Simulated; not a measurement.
# Structure of CuF

CuF in the monoclinic space group P2₁/m, a = 2.807 Å, b = 6.923 Å, c = 2.814 Å and β = 119.9°. Cell and atoms were relaxed with PBEsol.

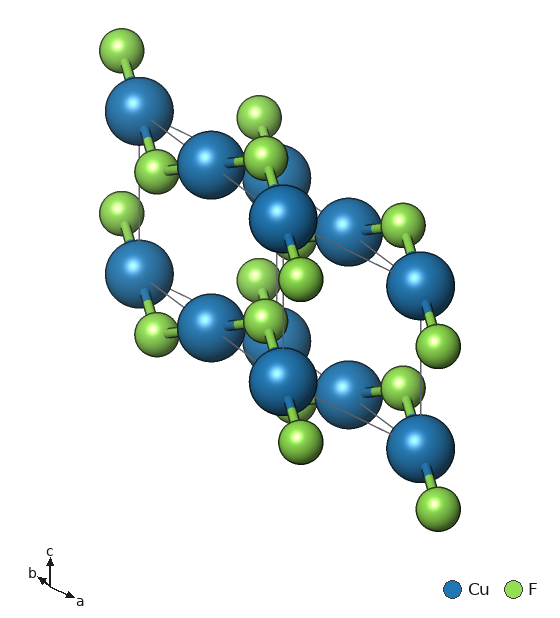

Atoms beyond the cell are drawn where they complete the neighbours of those inside.

Each Cu has two F neighbours, 1.84 Å away, in a straight line. Each F is bound to two Cu. The bonds drawn link the atoms into chains.

With 2 formula units in a cell of 47.4 Å³ the density is 5.78 g/cm³. This arrangement was built for the calculation; it isn't taken from a measured crystal.

Run time: 3.9 min on 4 threads of Arm Neoverse V2, shared host (cell relaxation, PBEsol, CuF, 4 atoms, k-mesh 15×15×8, cutoff 420 eV).
